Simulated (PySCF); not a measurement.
Atomic calculation, with input and output: N²⁺

- system: N²⁺, configuration 1s2 2s2 2p1, multiplicity 2.
- method: unrestricted M06-2X, dyall-acv3z, spin-free X2C-1e, Gaussian nucleus (PySCF)

## Input
```python
from pyscf import gto, scf, dft, mp, cc
import basis_set_exchange as bse
mol = gto.M(atom="N 0 0 0", charge=2, spin=1, symmetry="D2h",
            basis=gto.basis.parse(bse.get_basis("dyall-acv3z", elements=["N"], fmt="nwchem")),
            nucmod="G")
mf = dft.UKS(mol, xc="M062X").sfx2c1e()
mf.irrep_nelec = {'Ag': (2, 2), 'B2u': (1, 0)}
mf.kernel()
```

The script is an equivalent of what the driver set up; the driver started from orbitals of its own, so the log can be shorter than this script's would be, and it computed the properties (radii, ⟨L²⟩, response) afterwards. It held the occupations shell by shell, which the script's counts by irreducible representation don't always enforce.

Hardware: 1 CPU thread, shared host.

## Output (extracts)
```
damping factor = 0
level_shift factor = 0
DIIS = <class 'pyscf.scf.diis.CDIIS'>
diis_start_cycle = 1
diis_space = 10
diis_damp = 0
SCF conv_tol = 1e-09
SCF conv_tol_grad = None
number electrons alpha = 3  beta = 2
XC functionals = M062X
    Y. Zhao and D. G. Truhlar.,  Theor. Chem. Acc. 120, 215 (2008)
    Y. Zhao and D. G. Truhlar.,  Theor. Chem. Acc. 120, 215 (2008)
cycle= 1 E= -52.9960659180734  delta_E= -0.00373  |g|= 0.0593  |ddm|= 0.0389
cycle= 2 E= -52.9960879090589  delta_E= -2.2e-05  |g|= 0.00416  |ddm|= 0.00384
cycle= 3 E= -52.9960883678293  delta_E= -4.59e-07  |g|= 0.000282  |ddm|= 0.000638
cycle= 4 E= -52.9960883749747  delta_E= -7.15e-09  |g|= 2.51e-05  |ddm|= 9.14e-05
cycle= 5 E= -52.996088375096  delta_E= -1.21e-10  |g|= 2.42e-06  |ddm|= 1.28e-05
converged SCF energy = -52.996088375096  <S^2> = 0.75097965  2S+1 = 2.0009794
```

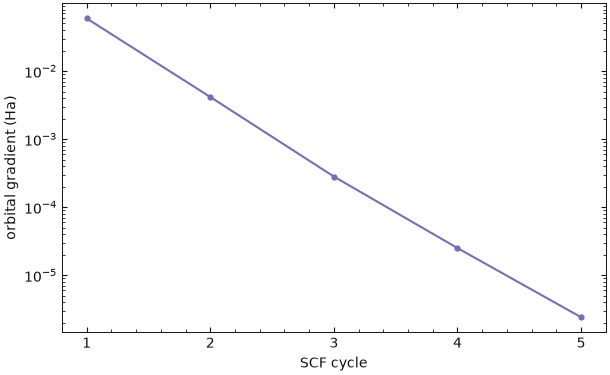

*Convergence: orbital gradient against the SCF cycle.*

The residual falls at every step. It goes from 0.059 to 2.4×10⁻⁶ in 5 steps.

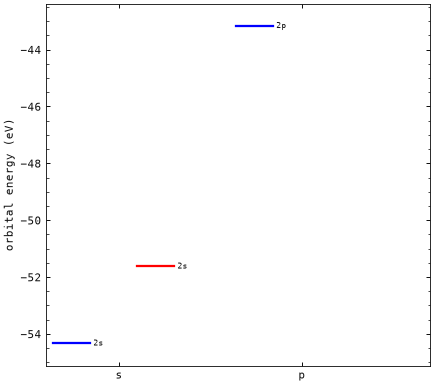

*Orbital energies of the mean field, from the top down to −54.3 eV, by angular momentum, α spin at the left of each column and β at the right; ×n counts the orbitals under one label.*

The highest filled orbital is 2p α at −43.2 eV, the lowest empty one p α at −33.4 eV.

## Results in brief

```
      quantity                    value
       outcome                converged
  total energy       −52.996088 hartree
          ⟨S²⟩                    0.751
          ⟨L²⟩                     2.00
SCF iterations                        5
      CPU time  1.1 s (integrals apart)
```
